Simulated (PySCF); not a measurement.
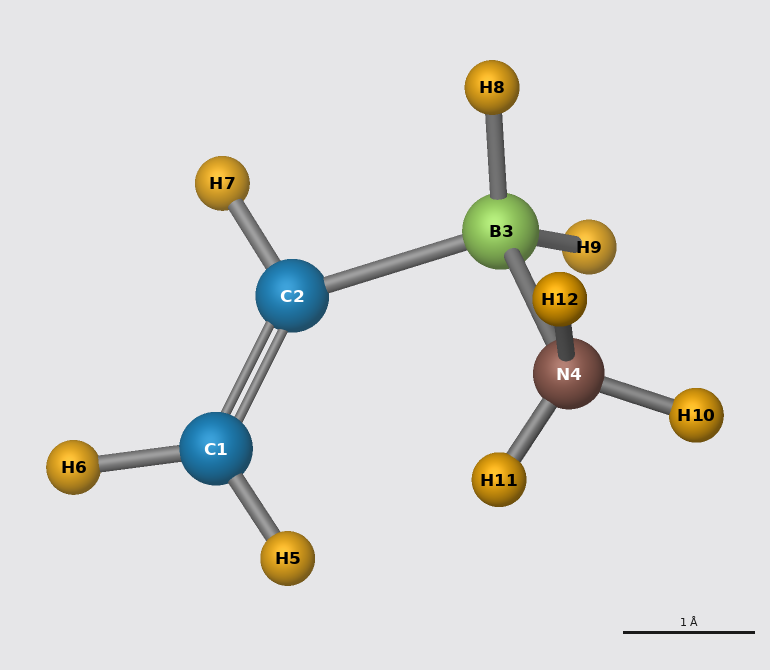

Geometry: a frame of a GFN2-xTB molecular-dynamics simulation, not a minimum.

Estimate the angles C2–C1–H5, C2–C1–H6, C1–C2–B3, C1–C2–H7, B3–C2–H7, C2–B3–N4, C2–B3–H8, C2–B3–H9, N4–B3–H8, N4–B3–H9, B3–N4–H10, B3–N4–H11, B3–N4–H12.

```json
{"angle": "C2–C1–H5", "degrees": "121.5"}
{"angle": "C2–C1–H6", "degrees": "122.3"}
{"angle": "C1–C2–B3", "degrees": "130.4"}
{"angle": "C1–C2–H7", "degrees": "123.0"}
{"angle": "B3–C2–H7", "degrees": "106.5"}
{"angle": "C2–B3–N4", "degrees": "101.5"}
{"angle": "C2–B3–H8", "degrees": "105.7"}
{"angle": "C2–B3–H9", "degrees": "111.6"}
{"angle": "N4–B3–H8", "degrees": "108.5"}
{"angle": "N4–B3–H9", "degrees": "112.2"}
{"angle": "B3–N4–H10", "degrees": "117.1"}
{"angle": "B3–N4–H11", "degrees": "113.5"}
{"angle": "B3–N4–H12", "degrees": "103.3"}
```

Cost: the PBE0/pcSseg-1 NMR shielding run behind this (12 atoms in its input) took 13 s of wall time on one thread (processor not recorded).
